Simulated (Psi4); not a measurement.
## Si2H5SF: single-point calculation

Si2H5SF, SMILES F[SiH2]S[SiH3], computed with MP2/6-311+G**, RHF (Psi4 1.11).

The geometry comes from this level: PBE0-D4/def2-TZVP.

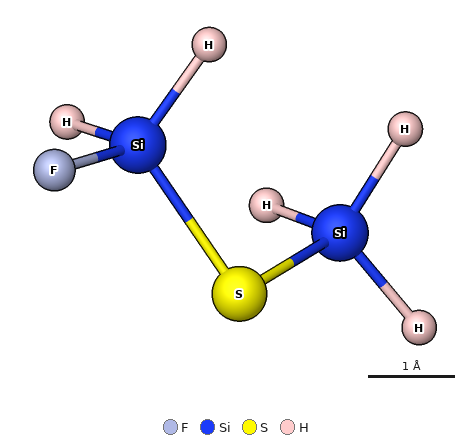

**Figure 1.** The structure as given in the input (ball-and-stick view, seen at a tilt). Bond lengths as drawn: F–Si 1.59 Å, H–Si 1.48 Å and S–Si 2.12 to 2.14 Å.

Key numbers:

```csv
quantity,value
outcome,converged
total energy,−1078.439781 hartree
SCF energy,−1077.899236 hartree
MP2 energy,−1078.439781 hartree
correlation energy,−0.540545 hartree
basis functions,142
HOMO of the SCF reference,−10.53 eV
LUMO of the SCF reference,1.42 eV
hardware,"1 thread of Intel Xeon (Sapphire Rapids), 16 GiB of memory available, shared host"
wall time,3.3 s
peak memory,0.31 GiB
```

The input (run.py):
```python
import psi4

psi4.set_memory('1600 MB')
psi4.set_num_threads(1)
psi4.set_output_file('fh5ssi2.out', False)

mol = psi4.geometry("""
0 1
F     -1.923200     2.383400     0.314600
Si    -0.638900     1.443100     0.227100
S     -1.346200    -0.510100    -0.209900
Si     0.556000    -1.492900    -0.229500
H      0.237200     1.952600    -0.853000
H      0.057400     1.482200     1.533800
H      1.232200    -1.364200     1.086200
H      1.437100    -0.921900    -1.279500
H      0.262700    -2.914700    -0.521000
units angstrom
symmetry c1
""")

psi4.set_options({
    'basis': '6-311+G**',
    'scf_type': 'df',
    'num_frozen_docc': 16,
    'guess': 'sad',
})

e_tot = psi4.energy("mp2")
print(f'total energy {e_tot:.8f} hartree = {e_tot * 27.211386:.5f} eV')
```

Launch command:
```bash
python run.py
```

What the program printed:
```
Psi4 1.11 release

   => Loading Basis Set <=

    Name: 6-311+G**
    Role: ORBITAL
    Keyword: BASIS

         ---------------------------------------------------------
                                   SCF
                              RHF Reference
                        1 Threads,   1525 MiB Core
         ---------------------------------------------------------

  ==> Geometry <==

    Molecular point group: c1
    Full point group: C1

    Geometry (in Angstrom), charge = 0, multiplicity = 1:

       Center              X                  Y                   Z               Mass
    ------------   -----------------  -----------------  -----------------  -----------------
         F           -1.220774625159     2.152978643280     0.322057316183    18.998403162730
         SI           0.063525374841     1.212678643280     0.234557316183    27.976926534650
         S           -0.643774625159    -0.740521356720    -0.202442683817    31.972071174400
         SI           1.258425374841    -1.723321356720    -0.222042683817    27.976926534650
         H            0.939625374841     1.722178643280    -0.845542683817     1.007825032230
         H            0.759825374841     1.251778643280     1.541257316183     1.007825032230
         H            1.934625374841    -1.594621356720     1.093657316183     1.007825032230
         H            2.139525374841    -1.152321356720    -1.272042683817     1.007825032230
         H            0.965125374841    -3.145121356720    -0.513542683817     1.007825032230

  Running in c1 symmetry.

  Rotational constants: A =      0.30828  B =      0.05461  C =      0.04796 [cm^-1]
  Rotational constants: A =   9242.13000  B =   1637.02627  C =   1437.71231 [MHz]
  Nuclear repulsion =  282.775941171362888

  Charge       = 0
  Multiplicity = 1
  Electrons    = 58
  Nalpha       = 29
  Nbeta        = 29

  ==> Algorithm <==

  SCF Algorithm Type is DF.
  DIIS enabled.
  MOM disabled.
  Fractional occupation disabled.
  Guess Type is SAD.
  Energy threshold   = 1.00e-08
  Density threshold  = 1.00e-08
  Integral threshold = 1.00e-12

  ==> Primary Basis <==

  Basis Set: 6-311+G**
    Blend: 6-311+G**
    Number of shells: 72
    Number of basis functions: 142
    Number of Cartesian functions: 146
    Spherical Harmonics?: true
    Max angular momentum: 2

   => Loading Basis Set <=

    Name: (6-311+G** AUX)
    Role: JKFIT
    Keyword: DF_BASIS_SCF

  ==> Integral Setup <==

  DFHelper Memory: AOs need 0.103 GiB; user supplied 1.118 GiB.
  SCF_SUBTYPE=INCORE selected. In-core MEM_DF algorithm will be used.
  Using in-core AOs.

  ==> MemDFJK: Density-Fitted J/K Matrices <==

    J tasked:                   Yes
    K tasked:                   Yes
    wK tasked:                   No
    Memory [MiB]:              1144
    Algorithm:                 Core
    Schwarz Cutoff:           1E-12
    Mask sparsity (%):       8.1531
    Fitting Condition:        1E-10

   => Auxiliary Basis Set <=

  Basis Set: (6-311+G** AUX)
    Blend: HEAVY-AUG-CC-PVTZ-JKFIT
    Number of shells: 206
    Number of basis functions: 692
    Number of Cartesian functions: 846
    Spherical Harmonics?: true
    Max angular momentum: 4

  Minimum eigenvalue in the overlap matrix is 9.7640424210E-04.
  Reciprocal condition number of the overlap matrix is 1.2145303778E-04.
    Using symmetric orthogonalization.

  ==> Pre-Iterations <==

  SCF Guess: Superposition of Atomic Densities via on-the-fly atomic UHF (no occupation information).

   -------------------------
    Irrep   Nso     Nmo
   -------------------------
     A        142     142
   -------------------------
    Total     142     142
   -------------------------

  ==> Iterations <==

                           Total Energy        Delta E     RMS |[F,P]|

   @DF-RHF iter SAD: -1077.17950057961684   -1.07718e+03   0.00000e+00
   @DF-RHF iter   1: -1077.82013443614414   -6.40634e-01   3.12018e-03 ADIIS/DIIS
   @DF-RHF iter   2: -1077.88194141043186   -6.18070e-02   1.63361e-03 ADIIS/DIIS
   @DF-RHF iter   3: -1077.89771162034845   -1.57702e-02   3.11027e-04 ADIIS/DIIS
   @DF-RHF iter   4: -1077.89905736764126   -1.34575e-03   8.52262e-05 DIIS
   @DF-RHF iter   5: -1077.89922826781367   -1.70900e-04   1.78779e-05 DIIS
   @DF-RHF iter   6: -1077.89923519468516   -6.92687e-06   5.48819e-06 DIIS
   @DF-RHF iter   7: -1077.89923607979813   -8.85113e-07   1.26480e-06 DIIS
   @DF-RHF iter   8: -1077.89923614085410   -6.10560e-08   2.71531e-07 DIIS
   @DF-RHF iter   9: -1077.89923614364557   -2.79147e-09   5.78730e-08 DIIS
   @DF-RHF iter  10: -1077.89923614375607   -1.10504e-10   1.31400e-08 DIIS
   @DF-RHF iter  11: -1077.89923614376062   -4.54747e-12   3.20015e-09 DIIS
  Energy and wave function converged.

  ==> Post-Iterations <==

    Orbital Energies [Eh]
    ---------------------

    Doubly Occupied:

       1A    -91.952309     2A    -68.856160     3A    -68.820555
       4A    -26.295855     5A     -8.958215     6A     -6.640184
       7A     -6.639697     8A     -6.637951     9A     -6.197014
      10A     -6.165598    11A     -4.305788    12A     -4.303908
      13A     -4.303094    14A     -4.273019    15A     -4.272210
      16A     -4.271968    17A     -1.599938    18A     -0.984458
      19A     -0.777332    20A     -0.725866    21A     -0.679300
      22A     -0.675914    23A     -0.638259    24A     -0.531007
      25A     -0.522567    26A     -0.498581    27A     -0.485078
      28A     -0.445490    29A     -0.386958

    Virtual:

      30A      0.052081    31A      0.061309    32A      0.064442
      33A      0.073940    34A      0.075993    35A      0.089494
      36A      0.094208    37A      0.103025    38A      0.128552
      39A      0.128929    40A      0.131718    41A      0.152446
      42A      0.156095    43A      0.164995    44A      0.189351
      45A      0.202618    46A      0.212683    47A      0.223070
      48A      0.233457    49A      0.239760    50A      0.337753
      51A      0.340427    52A      0.344651    53A      0.368484
      54A      0.368571    55A      0.374716    56A      0.377052
      57A      0.402032    58A      0.426466    59A      0.461165
      60A      0.468965    61A      0.479793    62A      0.503256
      63A      0.505538    64A      0.526523    65A      0.533769
      66A      0.598643    67A      0.607258    68A      0.694900
      69A      0.712694    70A      0.718187    71A      0.736490
      72A      0.763014    73A      0.838360    74A      0.874370
      75A      0.916756    76A      0.955274    77A      1.032552
      78A      1.043128    79A      1.065606    80A      1.109179
      81A      1.122156    82A      1.134367    83A      1.198538
      84A      1.341418    85A      1.370169    86A      1.402280
      87A      1.431305    88A      1.444269    89A      1.446208
      90A      1.511278    91A      1.533904    92A      1.536845
      93A      1.583908    94A      1.627488    95A      1.638032
      96A      1.657016    97A      1.657660    98A      1.698494
      99A      1.779726   100A      1.810371   101A      1.852394
     102A      1.855146   103A      1.859075   104A      1.948870
     105A      2.032732   106A      2.124919   107A      2.183380
     108A      2.206823   109A      2.268977   110A      2.332672
     111A      2.382879   112A      2.396584   113A      2.406250
     114A      2.889526   115A      2.925539   116A      2.927929
     117A      2.985619   118A      3.022816   119A      4.213823
     120A      4.214794   121A      4.276146   122A      4.278718
     123A      4.612650   124A      6.101665   125A      6.138438
     126A      6.953735   127A      6.963620   128A      7.004874
     129A      8.442541   130A     12.183896   131A     12.234188
     132A     12.253269   133A     12.278250   134A     12.280571
     135A     12.348438   136A     18.415369   137A     18.496212
     138A     18.543689   139A     68.777896   140A    143.897228
     141A    143.902252   142A    192.313624

    Final Occupation by Irrep:
              A
    DOCC [    29 ]
    NA   [    29 ]
    NB   [    29 ]

  @DF-RHF Final Energy: -1077.89923614376062

   => Energetics <=

    Nuclear Repulsion Energy =            282.7759411713628879
    One-Electron Energy =               -2057.6618102562847525
    Two-Electron Energy =                 696.9866329411612469
    Total Energy =                      -1077.8992361437608452

Computation Completed

Properties will be evaluated at   0.000000,   0.000000,   0.000000 [a0]

Properties computed using the SCF density matrix

 Multipole Moments:

 ------------------------------------------------------------------------------------
     Multipole            Electronic (a.u.)      Nuclear  (a.u.)        Total (a.u.)
 ------------------------------------------------------------------------------------

 L = 1.  Multiply by 2.5417464519 to convert [e a0] to [Debye]
 Dipole X            :         -6.4083306            7.4808054            1.0724748
 Dipole Y            :          4.4528939           -4.7973319           -0.3444380
 Dipole Z            :          0.3260510           -0.3053337            0.0207173
 Magnitude           :                                                    1.1266184

 ------------------------------------------------------------------------------------

	total time  =          2 seconds =       0.03 minutes

  //>>>>>>>>>>>>>>>>>>>>>>>>>>>>>>>>>>>//
  //               DFMP2               //
  //<<<<<<<<<<<<<<<<<<<<<<<<<<<<<<<<<<<//

   => Loading Basis Set <=

    Name: (6-311+G** AUX)
    Role: RIFIT
    Keyword: DF_BASIS_MP2

	 --------------------------------------------------------
	                          DF-MP2
	      2nd-Order Density-Fitted Moller-Plesset Theory
	              RMP2 Wavefunction,   1 Threads

	 --------------------------------------------------------

   => Auxiliary Basis Set <=

  Basis Set: (6-311+G** AUX)
    Blend: HEAVY-AUG-CC-PVTZ-RI
    Number of shells: 189
    Number of basis functions: 697
    Number of Cartesian functions: 884
    Spherical Harmonics?: true
    Max angular momentum: 4

	 --------------------------------------------------------
	                 NBF =   142, NAUX =   697
	 --------------------------------------------------------
	   CLASS    FOCC     OCC    AOCC    AVIR     VIR    FVIR
	   PAIRS      16      29      13     113     113       0
	 --------------------------------------------------------

	-----------------------------------------------------------
	 ==================> DF-MP2 Energies <====================
	-----------------------------------------------------------
	 Reference Energy          =   -1077.8992361437606178 [Eh]
	 Singles Energy            =      -0.0000000000000000 [Eh]
	 Same-Spin Energy          =      -0.1221142075171264 [Eh]
	 Opposite-Spin Energy      =      -0.4184307892323437 [Eh]
	 Correlation Energy        =      -0.5405449967494701 [Eh]
	 Total Energy              =   -1078.4397811405101493 [Eh]
	-----------------------------------------------------------
	 ================> DF-SCS-MP2 Energies <==================
	-----------------------------------------------------------
	 SCS Same-Spin Scale       =       0.3333333333333333 [-]
	 SCS Opposite-Spin Scale   =       1.2000000000000000 [-]
	 SCS Same-Spin Energy      =      -0.0407047358390421 [Eh]
	 SCS Opposite-Spin Energy  =      -0.5021169470788124 [Eh]
	 SCS Correlation Energy    =      -0.5428216829178545 [Eh]
	 SCS Total Energy          =   -1078.4420578266783650 [Eh]
	-----------------------------------------------------------

	total time  =          0 seconds =       0.00 minutes
```

Standard output:
```
total energy -1078.43978114 hartree = -29345.84116 eV
```

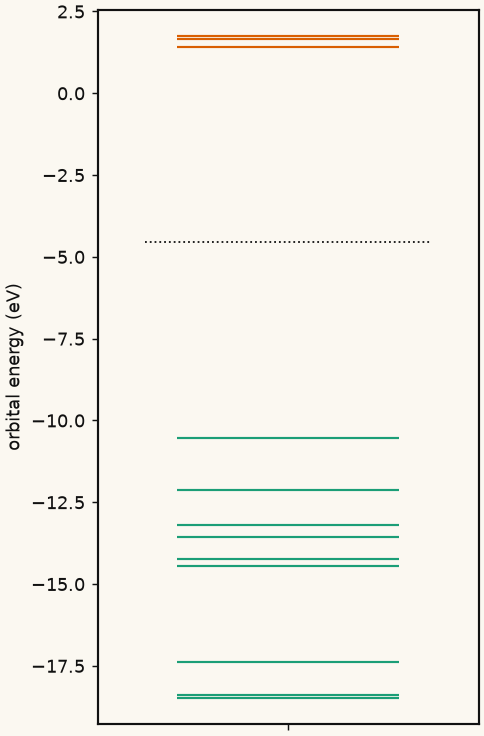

**Figure 2.** Orbital energies near the frontier (SCF reference); the dotted line parts filled from empty levels, and levels within 0.02 eV of each other stand side by side. Highest filled −10.53 eV, lowest empty 1.42 eV, 11.95 eV apart.
